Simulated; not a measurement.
# Dielectric response of RbCl (110) films, part 2 of 5

Aim: the electronic and static ε of rocksalt RbCl (110) from films of several thicknesses in a field.

Plane-wave DFT, PBEsol, built-in PAW.

So far. Step 2 (Relaxation, 10 atoms, units 5): The gap is 4.25 eV, with the valence edge 5.65 eV and the conduction edge 1.40 eV under the upper vacuum level.

### Step 3. Single point on the relaxed film, 10 atoms, units 5

The film was relaxed beforehand; a single point on the relaxed positions gives its levels and potential.

input.yaml reads:

```yaml
crystal:
  lattice:
    - [4.65276262, 0.0, 0.0]
    - [0.0, 6.58, 0.0]
    - [0.0, 0.0, 27.3055252404]
  atoms:
    - { symbol: Rb, position: [0.5, 0.5, 0.3355484796] }
    - { symbol: Cl, position: [0.5, 0.0, 0.3343292905] }
    - { symbol: Rb, position: [0.0, 0.0, 0.4141302138] }
    - { symbol: Cl, position: [0.0, 0.5, 0.4144841403] }
    - { symbol: Rb, position: [0.5, 0.5, 0.5000000013] }
    - { symbol: Cl, position: [0.5, 0.0, 0.4999999978] }
    - { symbol: Rb, position: [0.0, 0.0, 0.5858697872] }
    - { symbol: Cl, position: [0.0, 0.5, 0.5855158592] }
    - { symbol: Rb, position: [0.5, 0.5, 0.6644515231] }
    - { symbol: Cl, position: [0.5, 0.0, 0.6656707072] }
kpoints:
  mp_grid: { grid: [6, 4, 1] }
hamiltonian:
  xc: pbesol
scf:
  occupations: { method: fixed }
  convergence: { dr2_threshold: 1.0e-09 }
efield:
  axis: 3
  dipole_correction: true
  ramp_position: 0.97
  ramp_width: 0.06
output:
  eigenvalues: true
  write_potential: true
  write_density: true
  volumetric_format: npy
```

On the command line:

```bash
dft run input.yaml --threads 4 --pin off --max-ram 12288MiB --backend cpu --events-out ev --progress --plain --runs-dir out
```

Numbers of over 12 decimals in the logs are rounded to 6 here.

Log:

```text
[...]
Crystal: 10 atoms, lattice volume = 835.964 Å³
Basis set: ecut = 420 eV, 16305 PW (Γ)
Bands: 50, of which v1, the nominal top of the filled ones, is band 40 counted from 1 (39 counted from 0)
Symmetry: 4 space group operations
k-points: 12 of 24
[...]
SCF iter   1: F=—  HF=-21407.500049 eV  |F-HF|=—  |Δ(HF+E_count)|=         —  Δρ=1.92e-3  dr2=5.41e-2  ethr=1.77e-3  p=0.000 e·Å  D=2.19e-8 V/Å  ΔV_dip=-0.00 eV  dr2_dipole=1.01e-9  V_vac-E_F(+/−)=5.45/5.45 eV  ⟨swp⟩=6.8  Hψ=2431  notcnv=0  defer=88
[...]
SCF iter   8: F=-21407.488298 eV  HF=-21407.488298 eV  |F-HF|=2.04e-10  |Δ(HF+E_count)|=   3.26e-9  Δρ=1.45e-7  dr2=2.00e-10  ethr=1.25e-12  p=-0.000 e·Å  D=-1.34e-8 V/Å  ΔV_dip=0.00 eV  dr2_dipole=4.39e-14  V_vac-E_F(+/−)=5.65/5.65 eV  ⟨swp⟩=19.2  Hψ=3756  notcnv=0
SCF 1 converged in 8 iterations: F = -21407.488298 eV  dr2 = 2.00e-10
[...]
SCF converged after 8 iterations
Free energy (F): -21407.488298 eV
[...]
Internal energy: -21407.488298 eV  (E = F + TS)
E sigma→0 (E₀):  -21407.488298 eV
Fermi energy:    -2.624801 eV
Dipole field:    D = 0.000000 V/Å  (p = 0.000001 e·Å, saw-weighted, corrected)
Work function:   Φ+ = 5.6508 eV   Φ− = 5.6508 eV
[...]
--- Band table (eV; the first three rows and the last of 12) ---
  k-point 0: bands = [... 36 lower, -2.8447, -2.7529, -2.6540, -2.6248, 1.6251, 1.9071, 2.6902, 3.1328, ... 6 higher]
  k-point 1: bands = [... 36 lower, -2.8805, -2.7614, -2.6644, -2.6357, 1.9576, 2.1618, 2.9696, 3.2791, ... 6 higher]
  k-point 2: bands = [... 36 lower, -2.8827, -2.7705, -2.6747, -2.6464, 2.3937, 2.5130, 3.2793, 3.4361, ... 6 higher]
  k-point 11: bands = [... 36 lower, -2.9507, -2.9053, -2.7788, -2.7776, 3.6615, 3.6660, 4.2496, 4.2561, ... 6 higher]
```

It took 17 s on 4 threads of Arm Neoverse V1, shared host; peak memory 1.4 GiB; 66 s of CPU time.

Numbers from this step:

| Item | Value |
| --- | --- |
| dipole along the normal | 5.75e-7 e·Å |

Running mean over 2.326 Å of the planar mean; the ramp of the sawtooth is left out. Electron's electrostatic potential energy less the highest filled level against z:

| z (Å) | electron's electrostatic potential energy less the highest filled level (eV) |
| --- | --- |
| 4 | 5.65 |
| 6 | 5.64 |
| 8 | 2.81 |
| 10 | -0.545 |
| 12 | 0.153 |
| 14 | 0.129 |
| 16 | 0.0608 |
| 18 | 0.0567 |
| 20 | 5.18 |
| 22 | 5.65 |
| 24 | 5.65 |

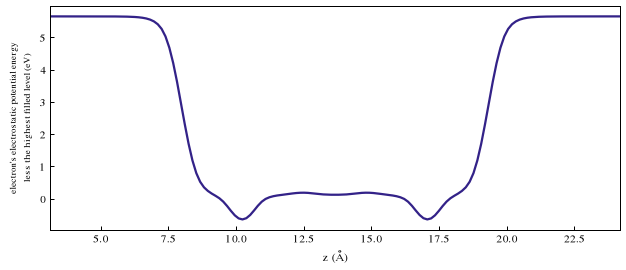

Electron's electrostatic potential energy less the highest filled level against z.

The gap is 4.25 eV, with the valence edge 5.65 eV and the conduction edge 1.40 eV under the upper vacuum level.

### Step 4. Atoms held, 10 atoms, units 5, field 0.1 V/Å

A sawtooth potential applies the field, turning back in the middle of the vacuum. With the dipole correction the typed value is the field outside the slab. The induced dipole is small, so the SCF threshold is tight.

Edit input.yaml of step 3 so:

```diff
@@ -22,3 +22,3 @@
   occupations: { method: fixed }
-  convergence: { dr2_threshold: 1.0e-09 }
+  convergence: { dr2_threshold: 1.0e-10 }
 efield:
@@ -28,4 +28,4 @@
   ramp_width: 0.06
+  amplitude: 0.1
 output:
-  eigenvalues: true
   write_potential: true
```

Log:

```text
[...]
Crystal: 10 atoms, lattice volume = 835.964 Å³
Basis set: ecut = 420 eV, 16305 PW (Γ)
Bands: 50, of which v1, the nominal top of the filled ones, is band 40 counted from 1 (39 counted from 0)
Symmetry: 4 space group operations
k-points: 12 of 24
[...]
SCF iter   1: F=—  HF=-21410.015379 eV  |F-HF|=—  |Δ(HF+E_count)|=         —  Δρ=1.69e-2  dr2=7.18e0  ethr=3.10e-3  p=0.199 e·Å  D=4.30e-2 V/Å  ΔV_dip=-1.17 eV  dr2_dipole=3.54e-3  V_vac-E_F(+/−)=10.17/8.84 eV  ⟨swp⟩=6.6  Hψ=2603  notcnv=0  defer=77
[...]
SCF iter  11: F=-21407.494199 eV  HF=-21407.494199 eV  |F-HF|=2.18e-11  |Δ(HF+E_count)|=  8.22e-10  Δρ=1.01e-7  dr2=8.60e-11  ethr=1.00e-12  p=0.118 e·Å  D=2.55e-2 V/Å  ΔV_dip=-0.70 eV  dr2_dipole=1.47e-14  V_vac-E_F(+/−)=6.35/4.55 eV  ⟨swp⟩=25.2  Hψ=3807  notcnv=0
SCF 1 converged in 11 iterations: F = -21407.494199 eV  dr2 = 8.60e-11
[...]
SCF converged after 11 iterations
[...]
Free energy (F): -21407.494199 eV
[...]
Internal energy: -21407.494199 eV  (E = F + TS)
E sigma→0 (E₀):  -21407.494199 eV
Fermi energy:    -2.455820 eV
Dipole field:    D = 0.025544 V/Å  (p = 0.118008 e·Å, saw-weighted, corrected)
Work function:   not extracted (applied field tilts the vacuum); planar V_es + V_field profile in the machine report
[...]
--- Band table (eV; the first three rows and the last of 12) ---
  k-point 0: bands = [... 36 lower, -2.8212, -2.6587, -2.6318, -2.4558, 1.4859, 1.9915, 2.5409, 2.9521, ... 6 higher]
  k-point 1: bands = [... 36 lower, -2.8475, -2.8319, -2.6353, -2.4664, 1.7752, 2.2954, 2.7973, 3.1633, ... 6 higher]
  k-point 2: bands = [... 36 lower, -3.0026, -2.8425, -2.6414, -2.4769, 2.1662, 2.7137, 2.9955, 3.3813, ... 6 higher]
  k-point 11: bands = [... 36 lower, -2.9690, -2.9673, -2.7475, -2.5885, 3.3976, 3.9223, 3.9278, 4.2061, ... 6 higher]
```

Wall time 20 s (4 threads); peak memory 1.4 GiB; 77 s of CPU time.

This step gave:

- gap on the k-mesh: 3.942 eV
- dipole along the normal: 0.1180 e·Å

The dipole is 0.118 e·Å, and the gap on the mesh 3.942 eV.

### Step 5. Atoms held, 10 atoms, units 5, field -0.1 V/Å

Edit input.yaml of step 4 so:

```diff
@@ -28,3 +28,3 @@
   ramp_width: 0.06
-  amplitude: 0.1
+  amplitude: -0.1
 output:
```

Log:

```text
[...]
Crystal: 10 atoms, lattice volume = 835.964 Å³
Basis set: ecut = 420 eV, 16305 PW (Γ)
Bands: 50, of which v1, the nominal top of the filled ones, is band 40 counted from 1 (39 counted from 0)
Symmetry: 4 space group operations
k-points: 12 of 24
[...]
k-point 0: bands = [... 36 lower, -2.8212, -2.6587, -2.6318, -2.4558, 1.4859, 1.9915, 2.5409, 2.9521, ... 6 higher]
  k-point 1: bands = [... 36 lower, -2.8475, -2.8319, -2.6353, -2.4664, 1.7752, 2.2954, 2.7973, 3.1633, ... 6 higher]
  k-point 2: bands = [... 36 lower, -3.0026, -2.8425, -2.6414, -2.4769, 2.1662, 2.7137, 2.9955, 3.3813, ... 6 higher]
  k-point 11: bands = [... 36 lower, -2.9690, -2.9673, -2.7475, -2.5885, 3.3976, 3.9223, 3.9278, 4.2061, ... 6 higher]
[key lines of the parts left out:]
SCF converged after 11 iterations
Free energy (F): -21407.494198 eV
Fermi energy:    -2.455819 eV
Dipole field:    D = -0.025544 V/Å  (p = -0.118008 e·Å, saw-weighted, corrected)
```

Run time: 20 s. Hardware: 4 threads; peak memory 1.4 GiB; 76 s of CPU time.

The dipole is -0.118 e·Å, and the gap on the mesh 3.942 eV.

### Step 6. Response with the atoms held, 10 atoms, units 5

This step: plane-wave DFT, PBEsol, built-in PAW; response to a field along the normal, atoms held.

The two fields give this film's response with the atoms held: the electronic part.

Numbers from this step:

```yaml
equivalent_conductor_thickness_p_eps_0ae: 6.975 Å
distance_between_the_outer_atoms: 9.047 Å
thickness: 11.63 Å
inner_field_over_outer_field: 0.4261
local_eps_in_the_middle: 2.347
```

Local field over the applied field, running mean. From the potentials at -0.1 and 0.1 V/Å; running mean over 2.326 Å, taken twice. The local field over applied field by z:

| z (Å) | local field over applied field |
| --- | --- |
| 6 | 0.970 |
| 8 | 0.662 |
| 10 | 0.391 |
| 12 | 0.421 |
| 14 | 0.426 |
| 16 | 0.407 |
| 18 | 0.433 |
| 20 | 0.810 |
| 22 | 0.992 |

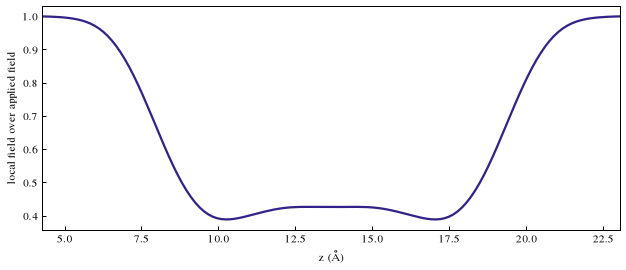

Local field over applied field, plotted against z.

The induced electron density oscillates, so the rows of the table below give means over windows of 2.35 Å about each position, cut where the curve ends. Its maxima inside the range that stand out by 2 % of the span (Å: e/Å³ per V/Å): 8.2: 0.00286, 10.7: 9.0e-4, 12.9: 0.00147, 15.4: 0.00136, 17.5: 0.00122. Its minima: 9.8: -0.00122, 11.9: -0.00136, 14.4: -0.00147, 16.6: -9.0e-4, 19.1: -0.00286.

Electrons, planar mean, per unit field. Induced electron density against z; means over each step:

| z (Å) | induced electron density (e/Å³ per V/Å) |
| --- | --- |
| 5.44 | 5.6e-5 |
| 7.79 | 0.00152 |
| 10.14 | -5.4e-5 |
| 12.49 | 1.6e-5 |
| 14.84 | -1.5e-5 |
| 17.19 | 4.4e-5 |
| 19.54 | -0.00151 |
| 21.89 | -5.4e-5 |

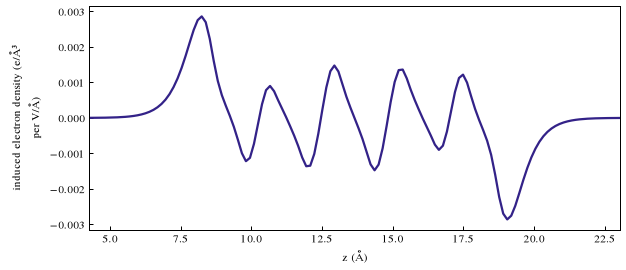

Induced electron density against z.

By hand: between -0.1 and 0.1 V/Å the dipole changes by 0.2360 e·Å, a slope of 1.180 e·Å²/V. A perfect conductor of thickness t has p = ε₀AEt, so t = 180.95 × 1.180 / 30.615 = 6.97 Å (e/ε₀ = 180.95 V·Å, A in Å²).

The induced dipole is that of a conductor 6.97 Å thick.

### Step 7. Field on, atoms free, 10 atoms, field 0.05 V/Å

This step: plane-wave DFT, PBEsol, built-in PAW.

Now the atoms may follow the field. A weak field makes forces of meV/Å to tens of meV/Å, so the force tolerance is set well below the usual one.

Edit input.yaml of step 5 so:

```diff
@@ -28,3 +28,6 @@
   ramp_width: 0.06
-  amplitude: -0.1
+  amplitude: 0.05
+relax:
+  f_tol: 0.0006
+  max_steps: 70
 output:
```

Log:

```text
[...]
Crystal: 10 atoms, lattice volume = 835.964 Å³
Basis set: ecut = 420 eV, 16305 PW (Γ), exchange–correlation on 64×90×384 points (8 copies of the dense FFT grid, shifted against one another)
Bands: 50, of which v1, the nominal top of the filled ones, is band 40 counted from 1 (39 counted from 0)
Symmetry: 4 space group operations
k-points: 12 of 24
[...]
SCF iter   1: F=—  HF=-21410.008834 eV  |F-HF|=—  |Δ(HF+E_count)|=         —  Δρ=1.69e-2  dr2=7.18e0  ethr=3.10e-3  p=0.099 e·Å  D=2.15e-2 V/Å  ΔV_dip=-0.59 eV  dr2_dipole=8.85e-4  V_vac-E_F(+/−)=9.85/9.19 eV  ⟨swp⟩=6.6  Hψ=2546  notcnv=0  defer=80
[...]
SCF iter  11: F=-21407.489716 eV  HF=-21407.489716 eV  |F-HF|=3.64e-11  |Δ(HF+E_count)|=   1.16e-9  Δρ=9.64e-8  dr2=7.77e-11  ethr=1.00e-12  p=0.059 e·Å  D=1.28e-2 V/Å  ΔV_dip=-0.35 eV  dr2_dipole=5.00e-14  V_vac-E_F(+/−)=6.01/5.11 eV  ⟨swp⟩=7.4  Hψ=3442  notcnv=0
SCF 1 converged in 11 iterations: F = -21407.489716 eV  dr2 = 7.77e-11
[...]
relax step   1: F+E_penalty+E_count = -21407.48971633 eV  Δ(F+E_penalty+E_count) = +0.000e0 eV  max|allowed force component| = 2.604e-2 eV/Å  Δτ_max = 0.0000 Å  (11 SCF iters, accepted)
[...]
SCF iter   8: F=-21407.490506 eV  HF=-21407.490506 eV  |F-HF|=3.64e-11  |Δ(HF+E_count)|=  7.82e-10  Δρ=3.49e-8  dr2=8.80e-12  ethr=1.00e-12  p=0.086 e·Å  D=1.87e-2 V/Å  ΔV_dip=-0.51 eV  dr2_dipole=7.48e-14  V_vac-E_F(+/−)=5.97/5.23 eV  ⟨swp⟩=6.9  Hψ=3069  notcnv=0
SCF 2 converged in 8 iterations: F = -21407.490506 eV  dr2 = 8.80e-12
relax step   2: F+E_penalty+E_count = -21407.49050641 eV  Δ(F+E_penalty+E_count) = -7.901e-4 eV  max|allowed force component| = 5.304e-3 eV/Å  Δτ_max = 0.0117 Å  (8 SCF iters, accepted)
SCF iter   1: F=—  HF=-21407.490307 eV  |F-HF|=—  |Δ(HF+E_count)|=         —  Δρ=2.28e-5  dr2=2.38e-5  ethr=2.06e-7  p=0.086 e·Å  D=1.87e-2 V/Å  ΔV_dip=-0.51 eV  dr2_dipole=1.37e-5  V_vac-E_F(+/−)=5.97/5.23 eV  ⟨swp⟩=3.8  Hψ=1084  notcnv=0  defer=94
[...]
SCF iter   6: F=-21407.490527 eV  HF=-21407.490527 eV  |F-HF|=3.82e-10  |Δ(HF+E_count)|=   1.21e-9  Δρ=1.19e-7  dr2=7.31e-11  ethr=1.00e-12  p=0.091 e·Å  D=1.98e-2 V/Å  ΔV_dip=-0.54 eV  dr2_dipole=8.05e-13  V_vac-E_F(+/−)=5.97/5.26 eV  ⟨swp⟩=5.6  Hψ=3558  notcnv=0
SCF 3 converged in 6 iterations: F = -21407.490527 eV  dr2 = 7.31e-11
relax step   3: F+E_penalty+E_count = -21407.49052728 eV  Δ(F+E_penalty+E_count) = -2.087e-5 eV  max|allowed force component| = 5.271e-4 eV/Å  Δτ_max = 0.0020 Å  (6 SCF iters, accepted)
NSCF: frozen V_eff on 12 k-points
the search or the solves at the SCF's close seem to have found levels that the self-consistency loop had missed (the run counts 1). By its estimate they hold under 1e-12 electrons; where the run keeps them, the occupations were computed again with them
[...]
SCF converged after 6 iterations
[...]
Free energy (F): -21407.490527 eV
[...]
Internal energy: -21407.490527 eV  (E = F + TS)
E sigma→0 (E₀):  -21407.490527 eV
Fermi energy:    -2.602175 eV
Dipole field:    D = 0.019788 V/Å  (p = 0.091418 e·Å, saw-weighted, corrected)
Work function:   not extracted (applied field tilts the vacuum); planar V_es + V_field profile in the machine report
[...]
--- Forces (eV/Å), atoms counted from 1 ---
  atom   1  Rb     0.00000000     0.00000000    -0.00023921
  atom   2  Cl     0.00000000     0.00000000    -0.00041565
  atom   3  Rb     0.00000000     0.00000000     0.00052733
  atom   4  Cl     0.00000000     0.00000000     0.00040547
  atom   5  Rb     0.00000000     0.00000000    -0.00046504
  atom   6  Cl     0.00000000     0.00000000    -0.00021354
  atom   7  Rb     0.00000000     0.00000000     0.00047124
  atom   8  Cl     0.00000000     0.00000000     0.00040913
  atom   9  Rb     0.00000000     0.00000000    -0.00018903
  atom  10  Cl     0.00000000     0.00000000    -0.00028874
  max |Σ_I F_I| component: 1.96e-6 eV/Å
--- Band table (eV; the first three rows and the last of 12) ---
  k-point 0: bands = [... 36 lower, -2.8070, -2.7451, -2.6767, -2.6022, 1.6144, 1.9128, 2.6772, 3.1068, ... 6 higher]
  k-point 1: bands = [... 36 lower, -2.8893, -2.7526, -2.6872, -2.6129, 1.9409, 2.1735, 2.9555, 3.2672, ... 6 higher]
  k-point 2: bands = [... 36 lower, -2.8922, -2.7610, -2.6976, -2.6235, 2.3672, 2.5362, 3.2395, 3.4584, ... 6 higher]
  k-point 11: bands = [... 36 lower, -2.9707, -2.8854, -2.8180, -2.7387, 3.5983, 3.7293, 4.1730, 4.3267, ... 6 higher]
--- Relaxed structure (3 steps of the walk, 3 accepted, 0 SCFs on fresh bases) ---
  F+E_penalty+E_count = -21407.49052728 eV   max|allowed force component| = 5.271e-4 eV/Å
  atoms:
    - { symbol: Rb, position: [0.5, 0.5, 0.336026] }
    - { symbol: Cl, position: [0.5, 0.0, 0.333825] }
    - { symbol: Rb, position: [0.0, 0.0, 0.414005] }
    - { symbol: Cl, position: [0.0, 0.5, 0.414621] }
    - { symbol: Rb, position: [0.5, 0.5, 0.500452] }
    - { symbol: Cl, position: [0.5, 0.0, 0.499550] }
    - { symbol: Rb, position: [0.0, 0.0, 0.585740] }
    - { symbol: Cl, position: [0.0, 0.5, 0.585668] }
    - { symbol: Rb, position: [0.5, 0.5, 0.664933] }
    - { symbol: Cl, position: [0.5, 0.0, 0.665179] }
```

Run time: 40 s. Hardware: 4 threads; peak memory 1.3 GiB; 2.6 min of CPU time.

The steps of the relaxation:

| step | energy less that of the first step (eV) | largest force component (eV/Å) |
| --- | --- | --- |
| 1 | 0.0000 | 0.0260 |
| 2 | -0.0008 | 0.0053 |
| 3 | -0.0008 | 0.0005 |

Forces are held to the 4 operations that the run works with; a distortion that breaks them can't arise in this run.

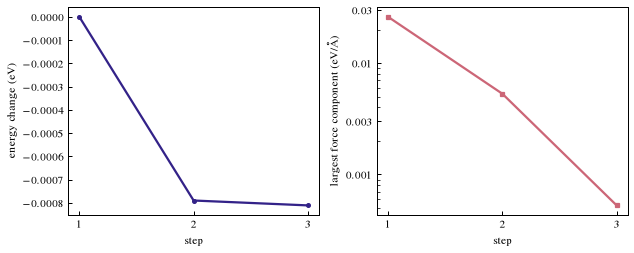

Energy and largest force along the relaxation.

The atoms that moved most (Å):

| atom | dx | dy | dz | length |
| --- | --- | --- | --- | --- |
| Cl2 | 0.000 | 0.000 | -0.014 | 0.014 |
| Cl10 | 0.000 | 0.000 | -0.013 | 0.013 |
| Rb9 | 0.000 | 0.000 | 0.013 | 0.013 |
| Rb1 | 0.000 | 0.000 | 0.013 | 0.013 |
| Rb5 | 0.000 | 0.000 | 0.012 | 0.012 |
| Cl6 | 0.000 | 0.000 | -0.012 | 0.012 |

Final coordinates:

```cif
data_structure
_symmetry_space_group_name_H-M 'P 1'
_symmetry_Int_Tables_number 1
_cell_length_a 4.6528
_cell_length_b 6.5800
_cell_length_c 27.3055
_cell_angle_alpha 90.000
_cell_angle_beta 90.000
_cell_angle_gamma 90.000
_cell_volume 835.96
loop_
_atom_site_label
_atom_site_type_symbol
_atom_site_fract_x
_atom_site_fract_y
_atom_site_fract_z
_atom_site_occupancy
Rb1 Rb 0.50000 0.50000 0.33603 1
Cl2 Cl 0.50000 0.00000 0.33383 1
Rb3 Rb 0.00000 0.00000 0.41401 1
Cl4 Cl 0.00000 0.50000 0.41462 1
Rb5 Rb 0.50000 0.50000 0.50045 1
Cl6 Cl 0.50000 0.00000 0.49955 1
Rb7 Rb 0.00000 0.00000 0.58574 1
Cl8 Cl 0.00000 0.50000 0.58567 1
Rb9 Rb 0.50000 0.50000 0.66493 1
Cl10 Cl 0.50000 0.00000 0.66518 1
```

Numbers from this step:

```
gap on the k-mesh       : 4.217 eV
dipole along the normal : 0.09142 e·Å
```

The relaxation took 3 steps and lowered the energy by 8.1e-4 eV; the largest force on the free atoms ends at 5.3e-4 eV/Å.

The dipole is 0.0914 e·Å, and the gap on the mesh 4.217 eV.

### Step 8. Field on, atoms free, 10 atoms, field -0.05 V/Å

The opposite sign, again from the field-free geometry; the difference of the two cancels what relaxes without a field.

Edit input.yaml of step 7 so:

```diff
@@ -28,3 +28,3 @@
   ramp_width: 0.06
-  amplitude: 0.05
+  amplitude: -0.05
 relax:
```

Log:

```text
[...]
Crystal: 10 atoms, lattice volume = 835.964 Å³
Basis set: ecut = 420 eV, 16305 PW (Γ), exchange–correlation on 64×90×384 points (8 copies of the dense FFT grid, shifted against one another)
Bands: 50, of which v1, the nominal top of the filled ones, is band 40 counted from 1 (39 counted from 0)
Symmetry: 4 space group operations
k-points: 12 of 24
[...]
- { symbol: Cl, position: [0.5, 0.0, 0.334821] }
    - { symbol: Rb, position: [0.0, 0.0, 0.414260] }
    - { symbol: Cl, position: [0.0, 0.5, 0.414332] }
    - { symbol: Rb, position: [0.5, 0.5, 0.499548] }
    - { symbol: Cl, position: [0.5, 0.0, 0.500450] }
    - { symbol: Rb, position: [0.0, 0.0, 0.585995] }
    - { symbol: Cl, position: [0.0, 0.5, 0.585379] }
    - { symbol: Rb, position: [0.5, 0.5, 0.663974] }
    - { symbol: Cl, position: [0.5, 0.0, 0.666175] }
[key lines of the parts left out:]
SCF converged after 6 iterations
Free energy (F): -21407.490527 eV
Fermi energy:    -2.602176 eV
Dipole field:    D = -0.019788 V/Å  (p = -0.091418 e·Å, saw-weighted, corrected)
```

Elapsed: 40 s, on 4 threads; peak memory 1.3 GiB; 2.6 min of CPU time.

Step by step:

| step | energy less that of the first step (eV) | largest force component (eV/Å) |
| --- | --- | --- |
| 1 | 0.0000 | 0.0260 |
| 2 | -0.0008 | 0.0053 |
| 3 | -0.0008 | 0.0005 |

The run keeps the 4 symmetry operations that it works with, so distortions that break them were not tested.

The atoms that moved most (Å):

| atom | dx | dy | dz | length |
| --- | --- | --- | --- | --- |
| Cl10 | 0.000 | 0.000 | 0.014 | 0.014 |
| Cl2 | 0.000 | 0.000 | 0.013 | 0.013 |
| Rb1 | 0.000 | 0.000 | -0.013 | 0.013 |
| Rb9 | 0.000 | 0.000 | -0.013 | 0.013 |
| Rb5 | 0.000 | 0.000 | -0.012 | 0.012 |
| Cl6 | 0.000 | 0.000 | 0.012 | 0.012 |

Final coordinates:

```cif
data_structure
_symmetry_space_group_name_H-M 'P 1'
_symmetry_Int_Tables_number 1
_cell_length_a 4.6528
_cell_length_b 6.5800
_cell_length_c 27.3055
_cell_angle_alpha 90.000
_cell_angle_beta 90.000
_cell_angle_gamma 90.000
_cell_volume 835.96
loop_
_atom_site_label
_atom_site_type_symbol
_atom_site_fract_x
_atom_site_fract_y
_atom_site_fract_z
_atom_site_occupancy
Rb1 Rb 0.50000 0.50000 0.33507 1
Cl2 Cl 0.50000 0.00000 0.33482 1
Rb3 Rb 0.00000 0.00000 0.41426 1
Cl4 Cl 0.00000 0.50000 0.41433 1
Rb5 Rb 0.50000 0.50000 0.49955 1
Cl6 Cl 0.50000 0.00000 0.50045 1
Rb7 Rb 0.00000 0.00000 0.58599 1
Cl8 Cl 0.00000 0.50000 0.58538 1
Rb9 Rb 0.50000 0.50000 0.66397 1
Cl10 Cl 0.50000 0.00000 0.66617 1
```

The relaxation took 3 steps and lowered the energy by 8.1e-4 eV; the largest force on the free atoms ends at 5.3e-4 eV/Å.

The dipole is -0.0914 e·Å, and the gap on the mesh 4.217 eV.

[end of part 2 of 5]

[Logs are printed without paths, hosts, clocks, repeated set-up lines and the standing remarks that a program may print on its own settings, such as how far it seeks lower states.]

[Hosts, paths, dates, database ids (printed as entryN), source tags and the programs' standing remarks are cut or masked in the printed files.]

[Maps of the electrostatic potential energy from the program leave out the sawtooth potential of an applied field or a dipole correction, so their vacuum need not be flat; planar profiles and work functions include it.]
